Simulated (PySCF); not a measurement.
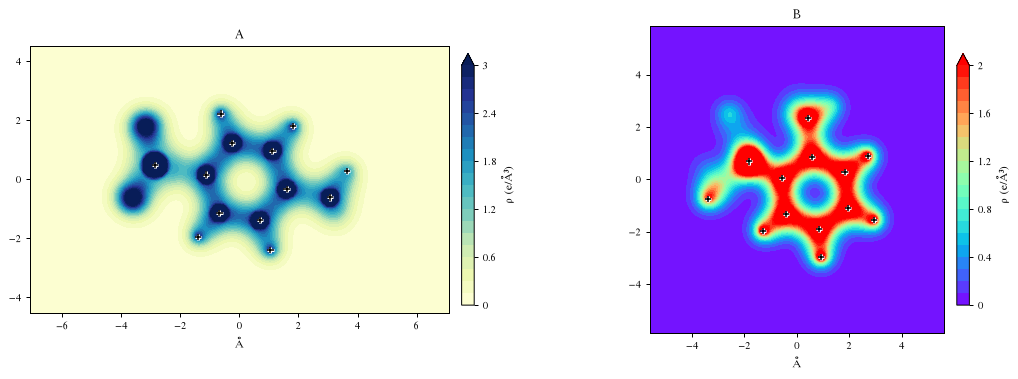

The total electron density of 2 systems, each on a plane through atoms (crosses mark nuclei in the plane).

All numbers below come from PySCF, PBE0/6-31G*, SCF density, gas phase, non-relativistic.

System 1: C8H10O3S (SMILES COS(=O)(=O)c1ccc(C)cc1), the plane of atoms C6, C7 and H16. Geometry: GFN2-xTB.

```xyz
22

C     4.0593   -0.0868    0.3165
O     2.6495   -0.1848    0.3769
S     1.8896    0.9318   -0.5340
O     2.2068    0.6895   -1.9085
O     2.1827    2.2278   -0.0020
C     0.2301    0.4385   -0.1570
C    -0.4038    0.9896    0.9381
C    -1.6824    0.5688    1.2555
C    -2.3238   -0.3985    0.4847
C    -3.7134   -0.8336    0.8325
C    -1.6613   -0.9353   -0.6146
C    -0.3812   -0.5189   -0.9389
H     4.4603   -0.8664    0.9619
H     4.3953   -0.2314   -0.7130
H     4.3755    0.8995    0.6647
H     0.1123    1.7406    1.5140
H    -2.1926    0.9911    2.1087
H    -4.4245   -0.0520    0.5659
H    -3.8035   -1.0122    1.9018
H    -3.9852   -1.7398    0.2982
H    -2.1513   -1.6839   -1.2194
H     0.1512   -0.9142   -1.7888
```

System 2: C11H15N (SMILES CN1CCCCc2ccccc21), the plane of atoms C12, C11 and H27. Geometry: GFN2-xTB.

```yaml
atoms:
  - { symbol: C, position_ang: [0.2444, 2.5833, 0.7999] }
  - { symbol: N, position_ang: [-0.2194, 1.2498, 0.5106] }
  - { symbol: C, position_ang: [-1.5693, 1.2358, -0.0395] }
  - { symbol: C, position_ang: [-1.8963, 0.0215, -0.9021] }
  - { symbol: C, position_ang: [-2.0597, -1.2616, -0.0900] }
  - { symbol: C, position_ang: [-0.9182, -1.4271, 0.9176] }
  - { symbol: C, position_ang: [0.4039, -1.0667, 0.3072] }
  - { symbol: C, position_ang: [1.3257, -2.0341, -0.0447] }
  - { symbol: C, position_ang: [2.5668, -1.6900, -0.5568] }
  - { symbol: C, position_ang: [2.8869, -0.3545, -0.7119] }
  - { symbol: C, position_ang: [1.9699, 0.6280, -0.3837] }
  - { symbol: C, position_ang: [0.7115, 0.2919, 0.1147] }
  - { symbol: H, position_ang: [-0.5019, 3.0789, 1.4239] }
  - { symbol: H, position_ang: [1.1777, 2.5308, 1.3575] }
  - { symbol: H, position_ang: [0.3965, 3.1978, -0.0999] }
  - { symbol: H, position_ang: [-2.2887, 1.3092, 0.7875] }
  - { symbol: H, position_ang: [-1.6952, 2.1337, -0.6645] }
  - { symbol: H, position_ang: [-2.8219, 0.2255, -1.4452] }
  - { symbol: H, position_ang: [-1.1017, -0.1102, -1.6398] }
  - { symbol: H, position_ang: [-2.0741, -2.1116, -0.7754] }
  - { symbol: H, position_ang: [-3.0129, -1.2457, 0.4429] }
  - { symbol: H, position_ang: [-1.0928, -0.7632, 1.7675] }
  - { symbol: H, position_ang: [-0.8968, -2.4547, 1.2840] }
  - { symbol: H, position_ang: [1.0770, -3.0758, 0.1042] }
  - { symbol: H, position_ang: [3.2783, -2.4580, -0.8209] }
  - { symbol: H, position_ang: [3.8544, -0.0701, -1.1004] }
  - { symbol: H, position_ang: [2.2361, 1.6635, -0.5309] }
```

> Which map belongs to which system?

Panel A is system 1, C8H10O3S: the plane holds S, C and H. C–C (1.38 Å): ρ is about 2.1 e/Å³ halfway. Panel B is system 2, C11H15N: the plane holds N, C and H. C–C (1.38 Å): ρ at the midpoint is about 2.1 e/Å³.

Timing: of two timed runs behind this (PBE0/6-31G* NMR shielding; inputs of 22 to 27 atoms), the shorter needed 71 s of wall time and the longer 72 s, on one thread of Arm Neoverse V1 or Intel Xeon Platinum 8375C. The hosts were shared, so the times are rough.
